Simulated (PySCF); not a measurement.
## Run report: C6H6FP, excited-state calculation

C6H6FP, SMILES Cc1cccc(F)p1, computed with TDDFT PW91/def2-SVPD, vertical, gas phase, core orbitals frozen in the response (PySCF 2.14.0).

The geometry comes from this level: GFN2-xTB. It belongs to a series of runs on one base structure; here: PW91/def2-SVPD; 12 states; conv 1e-07.

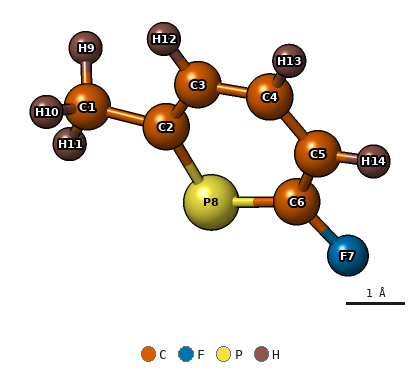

The structure (ball-and-stick view, seen at a tilt; atoms are numbered from 1 in the order of the input).

Results in brief:

```csv
quantity,value
outcome,converged
total energy,−672.968713 hartree
HOMO,−6.23 eV
LUMO,−2.42 eV
dipole moment,2.75 D
mean polarisability,96.25 a.u.
lowest singlet excitation,4.36 eV
hardware,"1 CPU thread, shared host"
wall time,27 s
peak memory,0.72 GiB
```

Remarks:

Settings noted for this run: PW91/def2-SVPD; 12 states; conv 1e-07.

The input:
```
{"job": {"kind": "uv", "xc": "PW91", "basis": "def2-SVPD", "nstates": 12, "ntriplets": 2, "tda": false, "scf": {"conv": 1e-07}}, "charge": 0, "multiplicity": 1}
C     -2.303611    -0.367525    -0.139224
C     -0.805775    -0.270798    -0.087059
C     -0.228264     0.942812     0.243807
C      1.134815     1.169528     0.327802
C      2.071311     0.179059     0.082082
C      1.697137    -1.099478    -0.262645
F      2.692857    -1.995207    -0.482096
P      0.084952    -1.725619    -0.456300
H     -2.705658     0.331490    -0.872142
H     -2.735865    -0.117300     0.829249
H     -2.619884    -1.372572    -0.410157
H     -0.894449     1.771163     0.451232
H      1.484890     2.155966     0.594606
H      3.126866     0.398007     0.158679
```

The first line tells a small driver script what to run in PySCF; the rest is the geometry in Å.

Run as:
```bash
OMP_NUM_THREADS=1 python <driver script> task.json out
```

Output:
```
final grid: 123016 points
cycle   1  E = -672.8790888410  dE =  9.797e-01  |g| = 5.965e-01  |ddm| = 1.049e+01
cycle   2  E = -672.6246486991  dE =  2.544e-01  |g| = 1.123e+00  |ddm| = 3.808e+00
cycle   3  E = -672.9389794257  dE = -3.143e-01  |g| = 2.884e-01  |ddm| = 2.585e+00
cycle   4  E = -672.9672253496  dE = -2.825e-02  |g| = 7.582e-02  |ddm| = 8.793e-01
cycle   5  E = -672.9679828674  dE = -7.575e-04  |g| = 4.906e-02  |ddm| = 2.571e-01
cycle   6  E = -672.9686428281  dE = -6.600e-04  |g| = 1.511e-02  |ddm| = 1.654e-01
cycle   7  E = -672.9686997081  dE = -5.688e-05  |g| = 7.015e-03  |ddm| = 5.249e-02
cycle   8  E = -672.9687131524  dE = -1.344e-05  |g| = 1.095e-03  |ddm| = 1.694e-02
cycle   9  E = -672.9687134164  dE = -2.640e-07  |g| = 3.647e-04  |ddm| = 3.095e-03
cycle  10  E = -672.9687134481  dE = -3.173e-08  |g| = 1.104e-04  |ddm| = 9.685e-04
converged SCF energy = -672.9687134481

Static polarisability (au): isotropic 96.251, principal 59.417 109.612 119.725

Singlet excitations
state   eV       nm        f      main configurations
  1   4.3588    284.4   0.00683   H-1->L 0.54, H->L+1 0.30, H->L 0.13
  2   4.8503    255.6   0.01295   H-2->L 0.98
  3   4.9343    251.3   0.07614   H->L 0.73, H-1->L 0.11, H-1->L+1 0.08
  4   5.1947    238.7   0.00028   H-2->L+1 0.99
  5   5.6179    220.7   0.27693   H->L+1 0.55, H-1->L 0.30
  6   5.8499    211.9   0.00003   H-3->L 0.99
  7   5.9066    209.9   0.23242   H-1->L+1 0.76, H->L 0.08
  8   6.0748    204.1   0.00023   H->L+2 0.99
  9   6.3387    195.6   0.00050   H->L+3 0.99
 10   6.3696    194.6   0.00018   H-1->L+2 0.99
 11   6.5780    188.5   0.00345   H-3->L+1 0.54, H->L+4 0.36, H-1->L+3 0.09
 12   6.6002    187.8   0.00095   H->L+4 0.60, H-3->L+1 0.21, H-1->L+3 0.18

Triplet excitations (Tamm-Dancoff, eV): 3.2223 3.7915
```

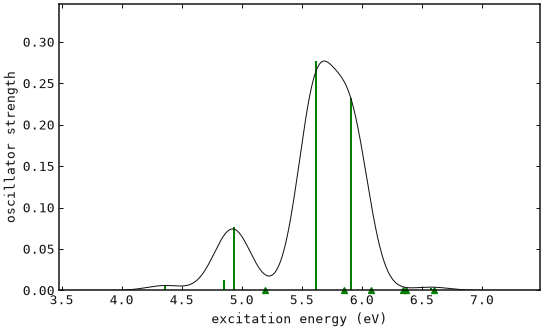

Computed excitations as sticks (degenerate states added up, dark ones marked on the axis), with a Gaussian envelope of 0.35 eV full width at half maximum, scaled to the tallest. Of the 12 states the lowest lies at 4.36 eV (f = 0.007); the strongest line is at 5.62 eV, or 221 nm (f = 0.277).

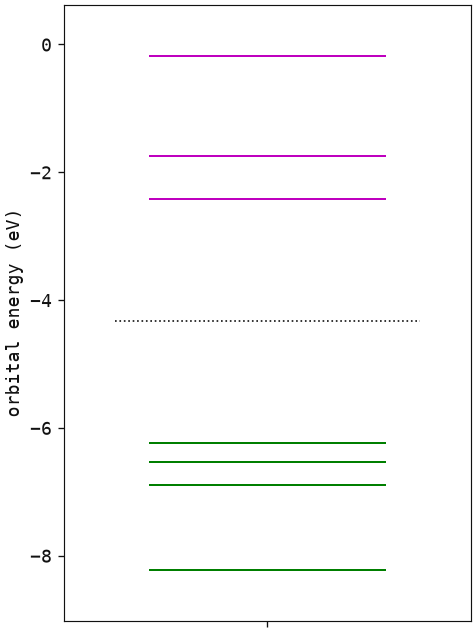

Orbital energies near the frontier; the dotted line parts filled from empty levels, and levels within 0.02 eV of each other stand side by side. Highest filled −6.23 eV, lowest empty −2.42 eV, 3.81 eV apart.

Hardware used: one thread of Intel Xeon 6975P-C. The machine was shared with other jobs.
